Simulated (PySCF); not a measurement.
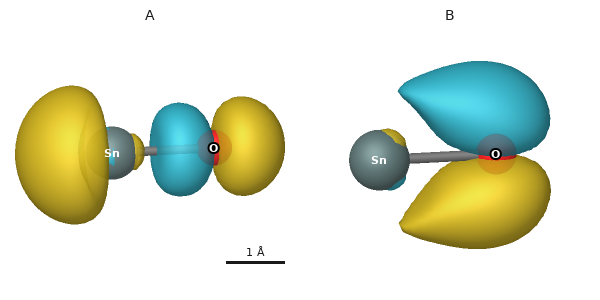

Figure 1: SnO. Two frontier orbitals, each drawn at the value that holds 80 % of its norm (yellow and cyan are the two phases), in no order; of a degenerate pair one member is drawn.

Core potentials replace the inner electrons of Sn.

Method: PBE0/aug-cc-pVDZ(-PP), non-relativistic Hamiltonian with scalar-relativistic core potentials where named, at a bond length of 1.846 Å (PySCF 2.14.0).

Q: Name the orbitals and rank them from lowest to highest energy.

A: Orbital B: π, occupied, −7.85 eV; mainly on O (85 %).
Orbital A: σ, occupied, −7.75 eV; shared between the atoms (Sn 45 %, O 55 %).
